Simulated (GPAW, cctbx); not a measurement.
# SiC: does the functional change the density? PBE, LDA, RPBE and r²SCAN

SiC in the cubic space group F4̄3m, a = 4.389 Å. The same cell was run with PBE, LDA, RPBE and r²SCAN in GPAW, and the bars show how far three structure factors of the conventional cell lie from those by PBE. The cell and the atoms were relaxed with PBE first. Core electrons are frozen as in free atoms, for r²SCAN as in those by PBE.

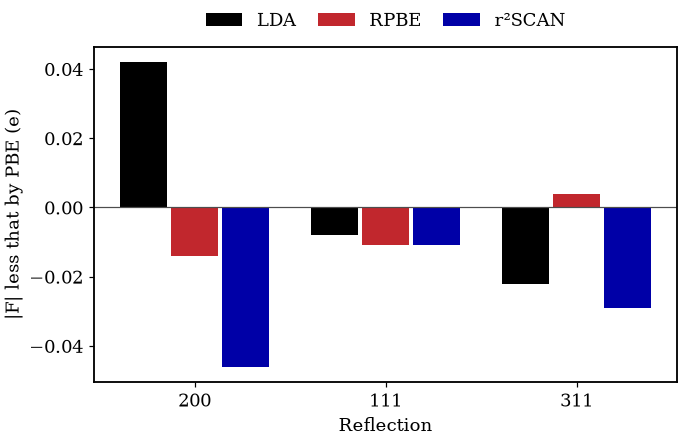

| functional | F(200) (e) | F(111) (e) | F(311) (e) |
| --- | --- | --- | --- |
| PBE | 22.992 | 42.329 | 30.436 |
| LDA | 23.034 | 42.321 | 30.414 |
| RPBE | 22.978 | 42.318 | 30.440 |
| r²SCAN | 22.946 | 42.318 | 30.407 |

The largest difference is −0.046 e, by r²SCAN on 200. For comparison, bonding itself changes |F| of 200 by −0.990 e with PBE, so the choice of functional is a small correction to it.

Values given without a source come from calculations.

Wall times of the underlying runs (SiC), on shared hosts:

| program | run | level | atoms | k-mesh | cutoff | hardware | runs | wall time |
| --- | --- | --- | --- | --- | --- | --- | --- | --- |
| GPAW | SCF and density | PBE | 2 | 7×7×7 | 550 eV | 4 MPI ranks of Intel Xeon Platinum 8488C (Sapphire Rapids) | 1 | 5.2 s |
| cctbx | structure factors | – | – | – | – | 1 thread of Intel Xeon Platinum 8488C (Sapphire Rapids) | 2 | 0.24 to 0.27 s each |
| GPAW | SCF and density | LDA | 2 | 7×7×7 | 550 eV | 4 MPI ranks of Intel Xeon Platinum 8488C (Sapphire Rapids) | 1 | 4.7 s |
| GPAW | SCF and density | RPBE | 2 | 7×7×7 | 550 eV | 4 MPI ranks of Arm Neoverse V1 | 1 | 4.2 s |
| GPAW | SCF and density | r2SCAN | 2 | 7×7×7 | 550 eV | 4 MPI ranks of Arm Neoverse V1 | 1 | 6 s |
| cctbx | structure factors | – | – | – | – | 1 thread of Arm Neoverse V1 | 1 | 0.29 s |

Each time is that of one step. Some steps read the files of earlier runs, which need not all be listed here.
